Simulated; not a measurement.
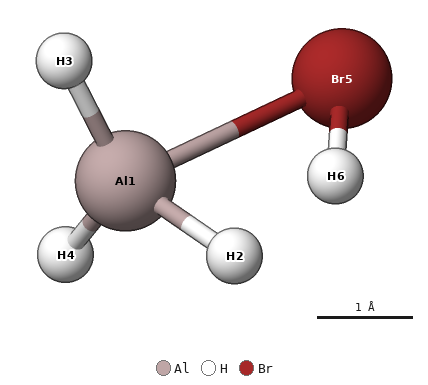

Figure 1. The starting structure (ball-and-stick view, seen at a tilt; atoms are numbered from 1 in the order of the input). Sticks mark near contacts. Bond lengths as drawn: Al–Br 2.76 Å, Al–H 1.58 to 1.63 Å and Br–H 1.49 Å.

AlH₄Br: molecular dynamics (part 1 of 4)

- system: AlH₄Br
- method: RKS PBE0-D4/def2-mTZVP

It belongs to a series of runs on one base structure; here: dynamics from the highest image of the converged band. Figures and captions count atoms from 1; the log counts them from 0 in places.

Input file
```yaml
crystal:
  periodic: [false, false, false]
  atoms:
    - { symbol: Al, position_ang: [0.006813, -0.008398, 0.056279] }
    - { symbol: H, position_ang: [0.008637, 0.26758, 1.660396] }
    - { symbol: H, position_ang: [1.40419, 0.109841, -0.680673] }
    - { symbol: H, position_ang: [-1.403859, 0.031643, -0.663608] }
    - { symbol: Br, position_ang: [0.085042, -2.592961, 1.012551] }
    - { symbol: H, position_ang: [0.054878, -1.339404, 1.819754] }
basis:
  gaussian: { orbitals: def2-mTZVP }
hamiltonian:
  xc: pbe0
  dispersion: d4
md:
  timestep: 0.5
  n_steps: 200
  ensemble: nve
  temperature: 300.0
  initial_velocities: maxwell_boltzmann
  seed: 6885
```

Launch command:
```bash
dft run input.yaml --threads 1 --pin off --max-ram 2048MiB --backend cpu --events-out ev --progress --plain --runs-dir out
```

Output
```
Engine: dft, x86_64-unknown-linux-gnu
Functional definition: PBE0
  parameter a = 0.25
  parameter kappa = 0.804
  parameter beta = 0.06672455060314922
  exchange = (1 - a)*pbe_x(kappa = kappa, mu = beta*pi^2/3) + a*exact_x
  correlation = pbe_c(beta = beta)
694 factors; integrals over basis functions are off by at most 5.9e-4 eV
mean field evaluation 1: about -76695.6251 eV, gradient 1.1e1 eV
mean field evaluation 2: about -76695.9806 eV, gradient 5.5e0 eV
mean field evaluation 4: about -76696.0484 eV, gradient 2.2e-1 eV
mean field evaluation 8: about -76696.0680 eV, gradient 2.6e-2 eV
mean field -76696.06801165 eV, -2818.5285129662 hartree, gradient 2.5e-5 eV, S^2 0.000000; 0 other end points of the search recorded, 0 dependent functions left out
the calculation of the forces begins
reference -76696.06804099 eV, -2818.5285140441 hartree; 26, 26 occupied and 44, 44 virtual orbitals, 694 factors
md step     0: t =     0.00 fs  T =   300.0 K  F+E_penalty+E_count = -76696.14371277 eV  E_kin = 0.155112 eV  conserved = -76695.98860077 eV  (23 SCF iters)
these checks for a lower state are left out or cut short: starts, cluster_reference, orbital_swaps, neighbouring_geometries, increment
694 factors; integrals over basis functions are off by at most 5.9e-4 eV
mean field evaluation 16: about -76696.0459 eV, gradient 5.0e-1 eV
mean field -76696.06654876 eV, -2818.5284592059 hartree, gradient 6.9e-6 eV, S^2 0.000000; 0 other end points of the search recorded, 0 dependent functions left out
the calculation of the forces begins
reference -76696.06657807 eV, -2818.5284602831 hartree; 26, 26 occupied and 44, 44 virtual orbitals, 694 factors
md step     1: t =     0.50 fs  T =   297.2 K  F+E_penalty+E_count = -76696.14223456 eV  E_kin = 0.153645 eV  conserved = -76695.98858991 eV  (23 SCF iters)
[... from here on the SCF iterations and repeated set-up lines of each step are left out, up to the last step ...]
md step     2: t =     1.00 fs  T =   289.1 K  F+E_penalty+E_count = -76696.13804793 eV  E_kin = 0.149490 eV  conserved = -76695.98855750 eV  (22 SCF iters)
md step     3: t =     1.50 fs  T =   276.9 K  F+E_penalty+E_count = -76696.13166208 eV  E_kin = 0.143153 eV  conserved = -76695.98850869 eV  (23 SCF iters)
md step     4: t =     2.00 fs  T =   261.9 K  F+E_penalty+E_count = -76696.12384745 eV  E_kin = 0.135397 eV  conserved = -76695.98845026 eV  (23 SCF iters)
md step     5: t =     2.50 fs  T =   245.9 K  F+E_penalty+E_count = -76696.11552835 eV  E_kin = 0.127139 eV  conserved = -76695.98838977 eV  (22 SCF iters)
md step     6: t =     3.00 fs  T =   230.8 K  F+E_penalty+E_count = -76696.10766420 eV  E_kin = 0.119330 eV  conserved = -76695.98833431 eV  (22 SCF iters)
md step     7: t =     3.50 fs  T =   218.3 K  F+E_penalty+E_count = -76696.10113463 eV  E_kin = 0.112844 eV  conserved = -76695.98829031 eV  (22 SCF iters)
md step     8: t =     4.00 fs  T =   209.6 K  F+E_penalty+E_count = -76696.09663687 eV  E_kin = 0.108374 eV  conserved = -76695.98826293 eV  (21 SCF iters)
md step     9: t =     4.50 fs  T =   205.7 K  F+E_penalty+E_count = -76696.09460338 eV  E_kin = 0.106348 eV  conserved = -76695.98825584 eV  (21 SCF iters)
md step    10: t =     5.00 fs  T =   206.7 K  F+E_penalty+E_count = -76696.09514410 eV  E_kin = 0.106873 eV  conserved = -76695.98827102 eV  (21 SCF iters)
md step    11: t =     5.50 fs  T =   212.2 K  F+E_penalty+E_count = -76696.09801746 eV  E_kin = 0.109709 eV  conserved = -76695.98830846 eV  (22 SCF iters)
md step    12: t =     6.00 fs  T =   221.0 K  F+E_penalty+E_count = -76696.10263478 eV  E_kin = 0.114269 eV  conserved = -76695.98836567 eV  (22 SCF iters)
md step    13: t =     6.50 fs  T =   231.4 K  F+E_penalty+E_count = -76696.10810475 eV  E_kin = 0.119667 eV  conserved = -76695.98843730 eV  (26 SCF iters)
md step    14: t =     7.00 fs  T =   241.4 K  F+E_penalty+E_count = -76696.11332538 eV  E_kin = 0.124811 eV  conserved = -76695.98851434 eV  (27 SCF iters)
md step    15: t =     7.50 fs  T =   248.6 K  F+E_penalty+E_count = -76696.11713165 eV  E_kin = 0.128548 eV  conserved = -76695.98858410 eV  (27 SCF iters)
md step    16: t =     8.00 fs  T =   251.2 K  F+E_penalty+E_count = -76696.11849807 eV  E_kin = 0.129867 eV  conserved = -76695.98863102 eV  (26 SCF iters)
md step    17: t =     8.50 fs  T =   247.8 K  F+E_penalty+E_count = -76696.11677922 eV  E_kin = 0.128140 eV  conserved = -76695.98863951 eV  (26 SCF iters)
md step    18: t =     9.00 fs  T =   238.6 K  F+E_penalty+E_count = -76696.11194312 eV  E_kin = 0.123344 eV  conserved = -76695.98859892 eV  (27 SCF iters)
md step    19: t =     9.50 fs  T =   224.8 K  F+E_penalty+E_count = -76696.10472116 eV  E_kin = 0.116212 eV  conserved = -76695.98850959 eV  (24 SCF iters)
md step    20: t =    10.00 fs  T =   209.3 K  F+E_penalty+E_count = -76696.09658450 eV  E_kin = 0.108197 eV  conserved = -76695.98838752 eV  (27 SCF iters)
md step    21: t =    10.50 fs  T =   195.8 K  F+E_penalty+E_count = -76696.08948240 eV  E_kin = 0.101219 eV  conserved = -76695.98826378 eV  (26 SCF iters)
md step    22: t =    11.00 fs  T =   188.0 K  F+E_penalty+E_count = -76696.08535934 eV  E_kin = 0.097183 eV  conserved = -76695.98817610 eV  (21 SCF iters)
md step    23: t =    11.50 fs  T =   188.4 K  F+E_penalty+E_count = -76696.08558074 eV  E_kin = 0.097426 eV  conserved = -76695.98815465 eV  (21 SCF iters)
md step    24: t =    12.00 fs  T =   197.8 K  F+E_penalty+E_count = -76696.09048014 eV  E_kin = 0.102271 eV  conserved = -76695.98820869 eV  (20 SCF iters)
md step    25: t =    12.50 fs  T =   214.5 K  F+E_penalty+E_count = -76696.09922397 eV  E_kin = 0.110902 eV  conserved = -76695.98832196 eV  (20 SCF iters)
md step    26: t =    13.00 fs  T =   235.2 K  F+E_penalty+E_count = -76696.11006047 eV  E_kin = 0.121601 eV  conserved = -76695.98845977 eV  (21 SCF iters)
md step    27: t =    13.50 fs  T =   255.8 K  F+E_penalty+E_count = -76696.12084887 eV  E_kin = 0.132266 eV  conserved = -76695.98858328 eV  (26 SCF iters)
md step    28: t =    14.00 fs  T =   272.7 K  F+E_penalty+E_count = -76696.12965521 eV  E_kin = 0.140992 eV  conserved = -76695.98866335 eV  (26 SCF iters)
md step    29: t =    14.50 fs  T =   283.4 K  F+E_penalty+E_count = -76696.13520855 eV  E_kin = 0.146521 eV  conserved = -76695.98868739 eV  (27 SCF iters)
md step    30: t =    15.00 fs  T =   287.1 K  F+E_penalty+E_count = -76696.13710834 eV  E_kin = 0.148450 eV  conserved = -76695.98865869 eV  (26 SCF iters)
md step    31: t =    15.50 fs  T =   284.7 K  F+E_penalty+E_count = -76696.13578592 eV  E_kin = 0.147195 eV  conserved = -76695.98859120 eV  (27 SCF iters)
md step    32: t =    16.00 fs  T =   278.1 K  F+E_penalty+E_count = -76696.13229581 eV  E_kin = 0.143793 eV  conserved = -76695.98850322 eV  (27 SCF iters)
md step    33: t =    16.50 fs  T =   270.0 K  F+E_penalty+E_count = -76696.12803107 eV  E_kin = 0.139618 eV  conserved = -76695.98841270 eV  (21 SCF iters)
md step    34: t =    17.00 fs  T =   263.2 K  F+E_penalty+E_count = -76696.12443774 eV  E_kin = 0.136103 eV  conserved = -76695.98833449 eV  (22 SCF iters)
md step    35: t =    17.50 fs  T =   260.1 K  F+E_penalty+E_count = -76696.12277285 eV  E_kin = 0.134493 eV  conserved = -76695.98827954 eV  (22 SCF iters)
md step    36: t =    18.00 fs  T =   262.4 K  F+E_penalty+E_count = -76696.12392308 eV  E_kin = 0.135668 eV  conserved = -76695.98825493 eV  (22 SCF iters)
md step    37: t =    18.50 fs  T =   270.8 K  F+E_penalty+E_count = -76696.12828676 eV  E_kin = 0.140023 eV  conserved = -76695.98826404 eV  (21 SCF iters)
md step    38: t =    19.00 fs  T =   285.1 K  F+E_penalty+E_count = -76696.13571770 eV  E_kin = 0.147411 eV  conserved = -76695.98830647 eV  (22 SCF iters)
md step    39: t =    19.50 fs  T =   304.0 K  F+E_penalty+E_count = -76696.14553268 eV  E_kin = 0.157155 eV  conserved = -76695.98837776 eV  (21 SCF iters)
md step    40: t =    20.00 fs  T =   325.2 K  F+E_penalty+E_count = -76696.15658869 eV  E_kin = 0.168120 eV  conserved = -76695.98846841 eV  (23 SCF iters)
md step    41: t =    20.50 fs  T =   346.0 K  F+E_penalty+E_count = -76696.16743994 eV  E_kin = 0.178876 eV  conserved = -76695.98856367 eV  (27 SCF iters)
md step    42: t =    21.00 fs  T =   363.5 K  F+E_penalty+E_count = -76696.17657734 eV  E_kin = 0.187933 eV  conserved = -76695.98864419 eV  (27 SCF iters)
md step    43: t =    21.50 fs  T =   375.3 K  F+E_penalty+E_count = -76696.18273573 eV  E_kin = 0.194047 eV  conserved = -76695.98868880 eV  (27 SCF iters)
md step    44: t =    22.00 fs  T =   380.1 K  F+E_penalty+E_count = -76696.18522194 eV  E_kin = 0.196542 eV  conserved = -76695.98868019 eV  (27 SCF iters)
md step    45: t =    22.50 fs  T =   378.2 K  F+E_penalty+E_count = -76696.18417581 eV  E_kin = 0.195564 eV  conserved = -76695.98861219 eV  (27 SCF iters)
md step    46: t =    23.00 fs  T =   371.6 K  F+E_penalty+E_count = -76696.18065186 eV  E_kin = 0.192155 eV  conserved = -76695.98849678 eV  (27 SCF iters)
md step    47: t =    23.50 fs  T =   363.7 K  F+E_penalty+E_count = -76696.17642398 eV  E_kin = 0.188059 eV  conserved = -76695.98836513 eV  (26 SCF iters)
md step    48: t =    24.00 fs  T =   358.3 K  F+E_penalty+E_count = -76696.17350231 eV  E_kin = 0.185242 eV  conserved = -76695.98825991 eV  (26 SCF iters)
md step    49: t =    24.50 fs  T =   358.3 K  F+E_penalty+E_count = -76696.17348610 eV  E_kin = 0.185267 eV  conserved = -76695.98821900 eV  (21 SCF iters)
md step    50: t =    25.00 fs  T =   365.0 K  F+E_penalty+E_count = -76696.17699534 eV  E_kin = 0.188737 eV  conserved = -76695.98825843 eV  (21 SCF iters)
md step    51: t =    25.50 fs  T =   377.3 K  F+E_penalty+E_count = -76696.18343215 eV  E_kin = 0.195068 eV  conserved = -76695.98836454 eV  (26 SCF iters)
md step    52: t =    26.00 fs  T =   392.0 K  F+E_penalty+E_count = -76696.19118624 eV  E_kin = 0.202686 eV  conserved = -76695.98850042 eV  (27 SCF iters)
md step    53: t =    26.50 fs  T =   405.3 K  F+E_penalty+E_count = -76696.19819015 eV  E_kin = 0.209568 eV  conserved = -76695.98862243 eV  (27 SCF iters)
md step    54: t =    27.00 fs  T =   413.7 K  F+E_penalty+E_count = -76696.20258069 eV  E_kin = 0.213884 eV  conserved = -76695.98869713 eV  (27 SCF iters)
md step    55: t =    27.50 fs  T =   414.9 K  F+E_penalty+E_count = -76696.20321506 eV  E_kin = 0.214505 eV  conserved = -76695.98871025 eV  (27 SCF iters)
md step    56: t =    28.00 fs  T =   408.5 K  F+E_penalty+E_count = -76696.19990085 eV  E_kin = 0.211235 eV  conserved = -76695.98866632 eV  (27 SCF iters)
md step    57: t =    28.50 fs  T =   396.0 K  F+E_penalty+E_count = -76696.19333804 eV  E_kin = 0.204756 eV  conserved = -76695.98858232 eV  (26 SCF iters)
md step    58: t =    29.00 fs  T =   379.8 K  F+E_penalty+E_count = -76696.18486359 eV  E_kin = 0.196384 eV  conserved = -76695.98848003 eV  (23 SCF iters)
md step    59: t =    29.50 fs  T =   363.1 K  F+E_penalty+E_count = -76696.17611362 eV  E_kin = 0.187734 eV  conserved = -76695.98838005 eV  (27 SCF iters)
md step    60: t =    30.00 fs  T =   348.9 K  F+E_penalty+E_count = -76696.16869560 eV  E_kin = 0.180397 eV  conserved = -76695.98829875 eV  (21 SCF iters)
md step    61: t =    30.50 fs  T =   339.8 K  F+E_penalty+E_count = -76696.16392268 eV  E_kin = 0.175675 eV  conserved = -76695.98824719 eV  (22 SCF iters)
md step    62: t =    31.00 fs  T =   337.3 K  F+E_penalty+E_count = -76696.16262969 eV  E_kin = 0.174398 eV  conserved = -76695.98823151 eV  (21 SCF iters)
md step    63: t =    31.50 fs  T =   342.0 K  F+E_penalty+E_count = -76696.16506977 eV  E_kin = 0.176816 eV  conserved = -76695.98825339 eV  (21 SCF iters)
md step    64: t =    32.00 fs  T =   353.1 K  F+E_penalty+E_count = -76696.17088487 eV  E_kin = 0.182574 eV  conserved = -76695.98831051 eV  (21 SCF iters)
md step    65: t =    32.50 fs  T =   368.9 K  F+E_penalty+E_count = -76696.17914530 eV  E_kin = 0.190749 eV  conserved = -76695.98839636 eV  (21 SCF iters)
md step    66: t =    33.00 fs  T =   386.7 K  F+E_penalty+E_count = -76696.18845934 eV  E_kin = 0.199959 eV  conserved = -76695.98849991 eV  (21 SCF iters)
md step    67: t =    33.50 fs  T =   403.4 K  F+E_penalty+E_count = -76696.19715749 eV  E_kin = 0.208552 eV  conserved = -76695.98860526 eV  (27 SCF iters)
md step    68: t =    34.00 fs  T =   415.6 K  F+E_penalty+E_count = -76696.20355290 eV  E_kin = 0.214861 eV  conserved = -76695.98869226 eV  (26 SCF iters)
md step    69: t =    34.50 fs  T =   420.7 K  F+E_penalty+E_count = -76696.20626380 eV  E_kin = 0.217525 eV  conserved = -76695.98873916 eV  (26 SCF iters)
md step    70: t =    35.00 fs  T =   417.4 K  F+E_penalty+E_count = -76696.20455330 eV  E_kin = 0.215825 eV  conserved = -76695.98872791 eV  (27 SCF iters)
md step    71: t =    35.50 fs  T =   406.1 K  F+E_penalty+E_count = -76696.19860283 eV  E_kin = 0.209951 eV  conserved = -76695.98865156 eV  (27 SCF iters)
md step    72: t =    36.00 fs  T =   388.9 K  F+E_penalty+E_count = -76696.18960658 eV  E_kin = 0.201085 eV  conserved = -76695.98852120 eV  (26 SCF iters)
md step    73: t =    36.50 fs  T =   369.8 K  F+E_penalty+E_count = -76696.17958551 eV  E_kin = 0.191217 eV  conserved = -76695.98836829 eV  (27 SCF iters)
md step    74: t =    37.00 fs  T =   353.3 K  F+E_penalty+E_count = -76696.17089563 eV  E_kin = 0.182658 eV  conserved = -76695.98823772 eV  (21 SCF iters)
md step    75: t =    37.50 fs  T =   343.0 K  F+E_penalty+E_count = -76696.16554109 eV  E_kin = 0.177369 eV  conserved = -76695.98817182 eV  (20 SCF iters)
md step    76: t =    38.00 fs  T =   341.1 K  F+E_penalty+E_count = -76696.16453175 eV  E_kin = 0.176339 eV  conserved = -76695.98819248 eV  (21 SCF iters)
md step    77: t =    38.50 fs  T =   346.7 K  F+E_penalty+E_count = -76696.16755273 eV  E_kin = 0.179262 eV  conserved = -76695.98829100 eV  (22 SCF iters)
md step    78: t =    39.00 fs  T =   357.2 K  F+E_penalty+E_count = -76696.17309382 eV  E_kin = 0.184662 eV  conserved = -76695.98843228 eV  (22 SCF iters)
md step    79: t =    39.50 fs  T =   368.3 K  F+E_penalty+E_count = -76696.17897565 eV  E_kin = 0.190405 eV  conserved = -76695.98857111 eV  (27 SCF iters)
md step    80: t =    40.00 fs  T =   375.9 K  F+E_penalty+E_count = -76696.18303775 eV  E_kin = 0.194368 eV  conserved = -76695.98866985 eV  (26 SCF iters)
md step    81: t =    40.50 fs  T =   377.2 K  F+E_penalty+E_count = -76696.18372301 eV  E_kin = 0.195014 eV  conserved = -76695.98870885 eV  (26 SCF iters)
md step    82: t =    41.00 fs  T =   370.8 K  F+E_penalty+E_count = -76696.18039216 eV  E_kin = 0.191704 eV  conserved = -76695.98868816 eV  (27 SCF iters)
md step    83: t =    41.50 fs  T =   357.3 K  F+E_penalty+E_count = -76696.17334079 eV  E_kin = 0.184719 eV  conserved = -76695.98862147 eV  (26 SCF iters)
md step    84: t =    42.00 fs  T =   338.6 K  F+E_penalty+E_count = -76696.16359833 eV  E_kin = 0.175070 eV  conserved = -76695.98852881 eV  (27 SCF iters)
md step    85: t =    42.50 fs  T =   317.6 K  F+E_penalty+E_count = -76696.15262019 eV  E_kin = 0.164190 eV  conserved = -76695.98843039 eV  (22 SCF iters)
md step    86: t =    43.00 fs  T =   297.1 K  F+E_penalty+E_count = -76696.14196858 eV  E_kin = 0.153625 eV  conserved = -76695.98834312 eV  (21 SCF iters)
md step    87: t =    43.50 fs  T =   280.0 K  F+E_penalty+E_count = -76696.13303905 eV  E_kin = 0.144760 eV  conserved = -76695.98827935 eV  (20 SCF iters)
md step    88: t =    44.00 fs  T =   268.1 K  F+E_penalty+E_count = -76696.12685656 eV  E_kin = 0.138610 eV  conserved = -76695.98824697 eV  (20 SCF iters)
md step    89: t =    44.50 fs  T =   262.4 K  F+E_penalty+E_count = -76696.12394393 eV  E_kin = 0.135694 eV  conserved = -76695.98824973 eV  (21 SCF iters)
md step    90: t =    45.00 fs  T =   263.0 K  F+E_penalty+E_count = -76696.12425878 eV  E_kin = 0.135971 eV  conserved = -76695.98828758 eV  (21 SCF iters)
md step    91: t =    45.50 fs  T =   268.5 K  F+E_penalty+E_count = -76696.12719674 eV  E_kin = 0.138840 eV  conserved = -76695.98835627 eV  (21 SCF iters)
md step    92: t =    46.00 fs  T =   277.0 K  F+E_penalty+E_count = -76696.13166493 eV  E_kin = 0.143218 eV  conserved = -76695.98844689 eV  (20 SCF iters)
md step    93: t =    46.50 fs  T =   285.6 K  F+E_penalty+E_count = -76696.13623316 eV  E_kin = 0.147688 eV  conserved = -76695.98854518 eV  (20 SCF iters)
md step    94: t =    47.00 fs  T =   291.5 K  F+E_penalty+E_count = -76696.13936829 eV  E_kin = 0.150736 eV  conserved = -76695.98863200 eV  (28 SCF iters)
md step    95: t =    47.50 fs  T =   292.2 K  F+E_penalty+E_count = -76696.13974097 eV  E_kin = 0.151055 eV  conserved = -76695.98868568 eV  (27 SCF iters)
md step    96: t =    48.00 fs  T =   286.0 K  F+E_penalty+E_count = -76696.13656454 eV  E_kin = 0.147878 eV  conserved = -76695.98868697 eV  (26 SCF iters)
md step    97: t =    48.50 fs  T =   273.2 K  F+E_penalty+E_count = -76696.12988496 eV  E_kin = 0.141258 eV  conserved = -76695.98862663 eV  (22 SCF iters)
md step    98: t =    49.00 fs  T =   255.7 K  F+E_penalty+E_count = -76696.12070767 eV  E_kin = 0.132195 eV  conserved = -76695.98851278 eV  (27 SCF iters)
md step    99: t =    49.50 fs  T =   236.9 K  F+E_penalty+E_count = -76696.11085269 eV  E_kin = 0.122479 eV  conserved = -76695.98837407 eV  (21 SCF iters)
md step   100: t =    50.00 fs  T =   221.0 K  F+E_penalty+E_count = -76696.10250060 eV  E_kin = 0.114247 eV  conserved = -76695.98825350 eV  (22 SCF iters)
md step   101: t =    50.50 fs  T =   211.5 K  F+E_penalty+E_count = -76696.09752839 eV  E_kin = 0.109335 eV  conserved = -76695.98819306 eV  (20 SCF iters)
md step   102: t =    51.00 fs  T =   210.1 K  F+E_penalty+E_count = -76696.09686921 eV  E_kin = 0.108654 eV  conserved = -76695.98821537 eV  (21 SCF iters)
md step   103: t =    51.50 fs  T =   216.3 K  F+E_penalty+E_count = -76696.10016982 eV  E_kin = 0.111857 eV  conserved = -76695.98831275 eV  (21 SCF iters)
md step   104: t =    52.00 fs  T =   227.2 K  F+E_penalty+E_count = -76696.10590666 eV  E_kin = 0.117456 eV  conserved = -76695.98845064 eV  (20 SCF iters)
md step   105: t =    52.50 fs  T =   238.5 K  F+E_penalty+E_count = -76696.11190826 eV  E_kin = 0.123325 eV  conserved = -76695.98858375 eV  (20 SCF iters)
md step   106: t =    53.00 fs  T =   246.4 K  F+E_penalty+E_count = -76696.11604971 eV  E_kin = 0.127376 eV  conserved = -76695.98867411 eV  (28 SCF iters)
md step   107: t =    53.50 fs  T =   247.8 K  F+E_penalty+E_count = -76696.11684535 eV  E_kin = 0.128143 eV  conserved = -76695.98870263 eV  (28 SCF iters)
md step   108: t =    54.00 fs  T =   241.9 K  F+E_penalty+E_count = -76696.11376120 eV  E_kin = 0.125091 eV  conserved = -76695.98867046 eV  (28 SCF iters)
```

Time and hardware: the PBE0-D4/def2-mTZVP dynamics run behind this (6 atoms in its input) took 4.3 min (wall time) on one thread of Intel Xeon 6975P-C (Granite Rapids), with a peak memory of 0.15 GiB. The host was shared, and the program was a development build.
